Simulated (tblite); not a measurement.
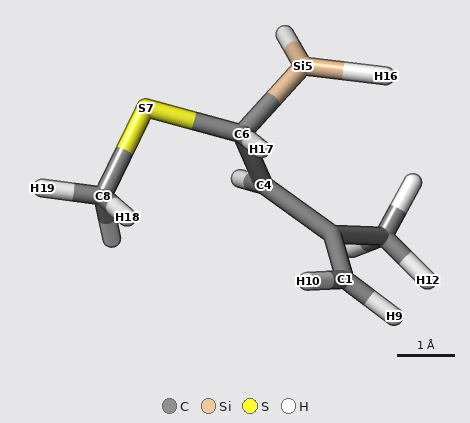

The structure as given in the input (stick view, seen at a tilt; atoms are numbered from 1 in the order of the input).

Geometry relaxation of C6H12SSi (part 1 of 3)

C6H12SSi, computed with GFN2-xTB geometry optimisation, gas phase (tblite 0.8.0).

It belongs to a series of runs on one base structure; here: O replaced by S.

### Output
```
step      E/eV     max force
  0    -648.02678    3.058
  1    -648.26547    1.726
  2    -648.38127    1.543
  3    -648.52791    1.832
  4    -648.61931    1.875
  5    -648.73993    1.480
  6    -648.81513    0.931
  7    -648.88073    1.262
  8    -648.90575    0.729
  9    -648.93435    0.344
 10    -648.96967    0.347
 11    -648.98628    0.376
 12    -649.00030    0.374
 13    -649.01324    0.358
 14    -649.02752    0.285
 15    -649.03813    0.295
 16    -649.04757    0.264
 17    -649.05567    0.201
 18    -649.06126    0.198
 19    -649.06483    0.201
 20    -649.06797    0.165
 21    -649.07156    0.177
 22    -649.07547    0.176
 23    -649.07886    0.154
 24    -649.08152    0.120
 25    -649.08404    0.133
 26    -649.08683    0.138
 27    -649.08965    0.124
 28    -649.09250    0.119
 29    -649.09569    0.148
 30    -649.09920    0.187
 31    -649.10227    0.147
 32    -649.10432    0.085
 33    -649.10572    0.095
 34    -649.10704    0.098
 35    -649.10831    0.112
 36    -649.10935    0.083
 37    -649.11023    0.078
 38    -649.11114    0.076
 39    -649.11218    0.088
 40    -649.11320    0.100
 41    -649.11412    0.091
 42    -649.11504    0.089
 43    -649.11605    0.100
 44    -649.11703    0.072
 45    -649.11791    0.079
 46    -649.11881    0.078
 47    -649.11985    0.083
 48    -649.12099    0.086
 49    -649.12205    0.077
 50    -649.12304    0.080
 51    -649.12428    0.102
 52    -649.12617    0.123
 53    -649.12869    0.130
 54    -649.13094    0.103
 55    -649.13249    0.082
 56    -649.13383    0.093
 57    -649.13504    0.089
 58    -649.13598    0.065
 59    -649.13660    0.052
 60    -649.13702    0.052
 61    -649.13739    0.051
 62    -649.13772    0.046
 63    -649.13801    0.053
 64    -649.13832    0.049
 65    -649.13872    0.068
 66    -649.13918    0.067
 67    -649.13965    0.038
 68    -649.14000    0.050
 69    -649.14025    0.047
 70    -649.14043    0.035
 71    -649.14058    0.031
 72    -649.14071    0.036
 73    -649.14087    0.043
 74    -649.14109    0.040
 75    -649.14131    0.040
 76    -649.14148    0.035
 77    -649.14159    0.029
 78    -649.14172    0.031
 79    -649.14185    0.034
 80    -649.14197    0.023
 81    -649.14206    0.020
 82    -649.14215    0.029
 83    -649.14229    0.035
 84    -649.14249    0.042
 85    -649.14272    0.037
 86    -649.14292    0.038
 87    -649.14311    0.046
 88    -649.14330    0.042
 89    -649.14351    0.034
 90    -649.14372    0.027
 91    -649.14390    0.030
 92    -649.14408    0.030
 93    -649.14424    0.026
 94    -649.14438    0.029
 95    -649.14454    0.032
 96    -649.14476    0.042
 97    -649.14511    0.050
 98    -649.14552    0.047
 99    -649.14587    0.035
100    -649.14606    0.030
101    -649.14619    0.020
102    -649.14632    0.027
103    -649.14650    0.028
104    -649.14670    0.028
105    -649.14691    0.035
106    -649.14711    0.028
107    -649.14728    0.030
108    -649.14744    0.030
109    -649.14763    0.028
110    -649.14778    0.031
111    -649.14790    0.023
112    -649.14800    0.027
113    -649.14813    0.031
114    -649.14831    0.036
115    -649.14851    0.030
116    -649.14864    0.026
117    -649.14872    0.026
118    -649.14880    0.023
119    -649.14895    0.028
120    -649.14915    0.031
121    -649.14939    0.041
122    -649.14960    0.037
123    -649.14979    0.031
124    -649.14999    0.027
125    -649.15018    0.026
126    -649.15035    0.029
127    -649.15048    0.029
128    -649.15064    0.029
129    -649.15082    0.030
130    -649.15098    0.031
131    -649.15117    0.030
132    -649.15144    0.035
133    -649.15175    0.032
134    -649.15207    0.041
135    -649.15240    0.046
136    -649.15280    0.045
137    -649.15328    0.049
138    -649.15384    0.068
139    -649.15455    0.062
140    -649.15546    0.060
141    -649.15603    0.064
142    -649.15715    0.083
143    -649.15841    0.098
144    -649.16003    0.097
145    -649.16161    0.095
146    -649.16230    0.100
147    -649.16199    0.239
148    -649.16483    0.083
149    -649.16558    0.071
150    -649.16731    0.109
151    -649.16805    0.077
152    -649.16910    0.082
153    -649.17072    0.080
154    -649.17212    0.126
155    -649.17340    0.135
156    -649.17466    0.101
157    -649.17553    0.066
158    -649.17589    0.064
159    -649.17629    0.058
160    -649.17664    0.059
161    -649.17693    0.053
162    -649.17713    0.034
163    -649.17730    0.029
164    -649.17745    0.033
165    -649.17761    0.043
166    -649.17778    0.037
167    -649.17792    0.028
168    -649.17807    0.031
169    -649.17825    0.039
170    -649.17850    0.053
171    -649.17877    0.047
172    -649.17910    0.033
173    -649.17939    0.037
174    -649.17957    0.044
175    -649.17971    0.036
176    -649.17983    0.033
177    -649.17991    0.026
178    -649.17995    0.013
179    -649.17999    0.013
180    -649.18002    0.015
181    -649.18006    0.019
182    -649.18009    0.015
183    -649.18012    0.010
184    -649.18014    0.008
```

### Trajectory as extended XYZ (Å, eV, eV/Å), 24 of the 185 frames kept, from step=0 to step=184
```
20
Properties=species:S:1:pos:R:3:forces:R:3 step=0 energy=-648.02678
C    -1.8547   -0.7413   -0.6943   -0.3810   0.0510  -0.1660
C    -1.0420   -0.7781    0.3567    1.1900  -0.2890   0.2800
C    -1.4340   -1.5512    1.6073   -0.5420   0.0270  -0.3120
C     0.3340   -0.2023    0.3431   -1.4470   0.2440   1.6340
Si    0.2762    1.6539    1.6096   -0.8050  -0.3590   2.9280
C     0.5967    1.1784   -0.0951   -0.0540  -0.9220  -2.2180
S     2.2122    1.5498   -0.6991    1.2240   0.3430  -0.2460
C     2.2353    0.6071   -2.2348   -0.3840  -0.5170  -0.5380
H    -2.8395   -1.2050   -0.6730    0.3540   0.2310  -0.0160
H    -1.5739   -0.2476   -1.6107   -0.0610   0.0040   0.0120
H    -1.5499   -0.8790    2.4604    0.1640  -0.0160  -0.1060
H    -2.4033   -2.0686    1.4744    0.4890   0.2860  -0.0930
H    -0.6956   -2.3042    1.8553    0.1880  -0.0070   0.0150
H     1.0944   -0.7555    0.9069   -0.2420   0.3040  -0.5690
H     1.1981    1.2385    2.6873   -0.2080   0.2510  -0.4470
H    -1.1444    1.6861    2.0542    0.6020   0.1030  -0.3040
H    -0.1334    1.6015   -0.7688   -0.3080  -0.1360  -0.3460
H     1.4096    0.9184   -2.8890    0.1990   0.0130   0.2410
H     3.1761    0.7745   -2.7510    0.0170   0.1280   0.1670
H     2.1329   -0.4648   -2.0274    0.0040   0.2620   0.0830
20
Properties=species:S:1:pos:R:3:forces:R:3 step=8 energy=-648.90575
C    -1.8310   -0.7261   -0.6870   -0.0110   0.0160  -0.0350
C    -1.0334   -0.7983    0.3711    0.0110  -0.0050   0.0490
C    -1.4392   -1.5688    1.5968   -0.0630   0.0040  -0.0260
C     0.2408   -0.0873    0.5815    0.0130  -0.1500  -0.2310
Si    0.2200    1.4523    1.6775   -0.2300  -0.1020   0.6840
C     0.5890    1.2026   -0.1492   -0.1740  -0.0900   0.0520
S     2.2478    1.5249   -0.7188    0.1990   0.0860   0.0820
C     2.2397    0.5843   -2.2653   -0.0460  -0.0790  -0.0530
H    -2.8033   -1.1953   -0.6748    0.1220  -0.0660  -0.0700
H    -1.5734   -0.2258   -1.6059    0.0600   0.1090   0.1100
H    -1.5252   -0.8774    2.4350   -0.0420  -0.0730   0.0430
H    -2.3934   -2.0652    1.4451    0.0320  -0.0700   0.0330
H    -0.6795   -2.3054    1.8573   -0.0570  -0.0090  -0.0500
H     1.0775   -0.7318    0.8139    0.1110  -0.1470  -0.2390
H     1.2404    1.2878    2.6954    0.0380   0.3530  -0.0450
H    -1.1551    1.7456    2.0442    0.1050   0.2920  -0.0100
H    -0.1553    1.5614   -0.8428   -0.0570   0.0510  -0.1760
H     1.4106    0.9279   -2.8803    0.0590  -0.0390  -0.0250
H     3.1887    0.7740   -2.7608   -0.0880  -0.0580   0.0270
H     2.1292   -0.4688   -2.0207    0.0170  -0.0220  -0.1210
20
Properties=species:S:1:pos:R:3:forces:R:3 step=16 energy=-649.04757
C    -1.8192   -0.7187   -0.6898    0.0560  -0.0600  -0.0170
C    -1.0371   -0.8255    0.3742   -0.1270   0.1890   0.1340
C    -1.4533   -1.5947    1.5941   -0.0350  -0.1160   0.0010
C     0.2436   -0.1172    0.5831    0.0230   0.0650   0.0390
Si    0.1958    1.3871    1.7437    0.0370   0.0020   0.0810
C     0.5612    1.2045   -0.1062   -0.0600   0.0640  -0.0380
S     2.2295    1.4951   -0.6880    0.1810  -0.0260  -0.0130
C     2.2228    0.5678   -2.2540   -0.0070  -0.0400  -0.0500
H    -2.7665   -1.2301   -0.7308    0.0080   0.0280  -0.0650
H    -1.5377   -0.1595   -1.5653    0.0040   0.0040   0.0040
H    -1.5558   -0.9238    2.4499    0.0350  -0.0240  -0.0930
H    -2.3999   -2.1018    1.4449   -0.0570  -0.0880  -0.0630
H    -0.6903   -2.3280    1.8411    0.0240  -0.0930   0.0590
H     1.0974   -0.7813    0.6594    0.0200  -0.0500   0.1020
H     1.2791    1.4873    2.7044   -0.0450   0.1050  -0.0880
H    -1.1336    1.8972    2.0695    0.1960  -0.0420  -0.0370
H    -0.1467    1.5660   -0.8351   -0.1800   0.0660  -0.0640
H     1.4121    0.9213   -2.8850   -0.0340   0.0060   0.0310
H     3.1739    0.7605   -2.7408    0.0070   0.0170   0.0460
H     2.1196   -0.4954   -2.0572   -0.0470  -0.0050   0.0330
20
Properties=species:S:1:pos:R:3:forces:R:3 step=24 energy=-649.08152
C    -1.8029   -0.7185   -0.6916   -0.0080  -0.0090  -0.0490
C    -1.0502   -0.8220    0.3928   -0.0660   0.0530   0.0150
C    -1.4663   -1.6356    1.5840    0.0040  -0.0420   0.0090
C     0.2281   -0.1034    0.5951    0.0080  -0.0050   0.1200
Si    0.2431    1.4038    1.7472   -0.0420   0.0710   0.0430
C     0.5439    1.2147   -0.1142   -0.0150  -0.0090   0.0820
S     2.2271    1.4647   -0.6765    0.0160   0.0360  -0.0190
C     2.2114    0.5522   -2.2482   -0.0220  -0.0140  -0.0120
H    -2.7417   -1.2348   -0.7835   -0.0340  -0.0430   0.0110
H    -1.5089   -0.1341   -1.5445    0.0370   0.0450  -0.0350
H    -1.5756   -0.9761    2.4456   -0.0550  -0.0350   0.0000
H    -2.4033   -2.1566    1.4097   -0.0270   0.0290  -0.0380
H    -0.7067   -2.3720    1.8372    0.0750  -0.0280  -0.0340
H     1.0691   -0.7852    0.6684    0.0880   0.0250   0.0360
H     1.3220    1.6257    2.6876    0.0300  -0.0200  -0.0950
H    -1.0671    1.9360    2.0755   -0.0160   0.0060   0.0190
H    -0.1834    1.5896   -0.8240    0.0540  -0.0080  -0.0150
H     1.3995    0.9242   -2.8663   -0.0020   0.0050  -0.0230
H     3.1671    0.7483   -2.7242   -0.0250  -0.0450  -0.0140
H     2.0896   -0.5102   -2.0580   -0.0010  -0.0110   0.0000
20
Properties=species:S:1:pos:R:3:forces:R:3 step=32 energy=-649.10432
C    -1.7765   -0.7110   -0.6939   -0.0190   0.0520  -0.0470
C    -1.0568   -0.8030    0.4148    0.0090  -0.0370  -0.0410
C    -1.4816   -1.6781    1.5582    0.0190   0.0160   0.0300
C     0.2125   -0.0726    0.6537    0.0100  -0.0200  -0.0040
Si    0.2528    1.4650    1.7668   -0.0370   0.0240  -0.0010
C     0.5441    1.2222   -0.0874    0.0080   0.0580  -0.0200
S     2.2246    1.4547   -0.6797   -0.0060  -0.0280   0.0080
C     2.1829    0.5315   -2.2466   -0.0040  -0.0160  -0.0070
H    -2.7011   -1.2475   -0.8253    0.0240  -0.0300   0.0520
H    -1.4766   -0.1055   -1.5296    0.0430   0.0640  -0.0360
H    -1.6303   -1.0703    2.4493    0.0060   0.0260   0.0460
H    -2.4087   -2.2036    1.3409    0.0640  -0.0010  -0.0540
H    -0.7019   -2.4041    1.7835   -0.0120  -0.0430   0.0000
H     1.0625   -0.7406    0.7500    0.0280  -0.0550   0.0380
H     1.4111    1.7164    2.6013   -0.0710  -0.0280  -0.0110
H    -1.0584    1.9812    2.1147    0.0350   0.0410   0.0340
H    -0.1722    1.5857   -0.8116   -0.0320  -0.0020  -0.0100
H     1.3822    0.9210   -2.8700   -0.0010  -0.0320   0.0130
H     3.1422    0.6974   -2.7270   -0.0100  -0.0040   0.0020
H     2.0444   -0.5281   -2.0501   -0.0530   0.0140   0.0070
20
Properties=species:S:1:pos:R:3:forces:R:3 step=40 energy=-649.11320
C    -1.7535   -0.6921   -0.6981   -0.0240  -0.0050  -0.0150
C    -1.0427   -0.7952    0.4158    0.0170  -0.0770  -0.0160
C    -1.4710   -1.6939    1.5395   -0.0220  -0.0230   0.0150
C     0.2144   -0.0606    0.6745    0.0030  -0.0050  -0.0190
Si    0.2376    1.4916    1.7642    0.0080   0.0620   0.0390
C     0.5424    1.2242   -0.0839    0.0380   0.0930   0.0010
S     2.2226    1.4453   -0.6815   -0.0150  -0.0070  -0.0120
C     2.1606    0.5136   -2.2431   -0.0190  -0.0120  -0.0080
H    -2.6646   -1.2509   -0.8303   -0.0040   0.0220  -0.0340
H    -1.4552   -0.0715   -1.5256   -0.0090   0.0000   0.0210
H    -1.6415   -1.1087    2.4428    0.0110   0.0220   0.0010
H    -2.3872   -2.2192    1.2859   -0.0160  -0.0260   0.0000
H    -0.6992   -2.4286    1.7656    0.0280   0.0150  -0.0280
H     1.0611   -0.7288    0.8026    0.0360  -0.0010   0.0020
H     1.4120    1.7372    2.5735   -0.0170  -0.0120   0.0480
H    -1.0478    2.0381    2.1560    0.0140   0.0100  -0.0280
H    -0.1763    1.5787   -0.8114    0.0050  -0.0340   0.0010
H     1.3655    0.9113   -2.8685    0.0010  -0.0030   0.0150
H     3.1218    0.6616   -2.7261   -0.0240  -0.0350   0.0080
H     1.9960   -0.5412   -2.0396   -0.0080   0.0160   0.0080
20
Properties=species:S:1:pos:R:3:forces:R:3 step=48 energy=-649.12099
C    -1.7352   -0.6811   -0.7061   -0.0030   0.0280  -0.0200
C    -1.0207   -0.8007    0.4048   -0.0320  -0.0050   0.0250
C    -1.4522   -1.7155    1.5151   -0.0030  -0.0060   0.0070
C     0.2199   -0.0428    0.6914   -0.0300  -0.0370  -0.0480
Si    0.2310    1.5226    1.7680   -0.0070   0.0280   0.0590
C     0.5495    1.2402   -0.0737    0.0510   0.0200  -0.0360
S     2.2277    1.4479   -0.6936   -0.0810  -0.0290   0.0030
C     2.1260    0.4897   -2.2367   -0.0110  -0.0160  -0.0070
H    -2.6460   -1.2383   -0.8594    0.0750   0.0190   0.0180
H    -1.4419   -0.0345   -1.5152   -0.0100  -0.0140  -0.0090
H    -1.6336   -1.1302    2.4171    0.0080  -0.0370   0.0060
H    -2.3626   -2.2485    1.2512    0.0190   0.0160   0.0010
H    -0.6764   -2.4458    1.7411    0.0290   0.0210  -0.0040
H     1.0782   -0.6916    0.8473   -0.0120  -0.0270  -0.0080
H     1.3879    1.7310    2.6160   -0.0210  -0.0010  -0.0040
H    -1.0383    2.1054    2.1608    0.0000  -0.0130  -0.0550
H    -0.1747    1.5606   -0.8130    0.0440   0.0540   0.0440
H     1.3377    0.9017   -2.8630    0.0300  -0.0160   0.0170
H     3.0890    0.5967   -2.7273   -0.0370  -0.0260  -0.0030
H     1.9297   -0.5560   -2.0128   -0.0090   0.0380   0.0130
```

Cost: the GFN2-xTB geometry optimisation behind this (20 atoms in its input) needed 5.5 s of wall time on one thread of Intel Xeon at 2.5 GHz, with a peak memory of 0.18 GiB. The host was shared, so the time is rough.
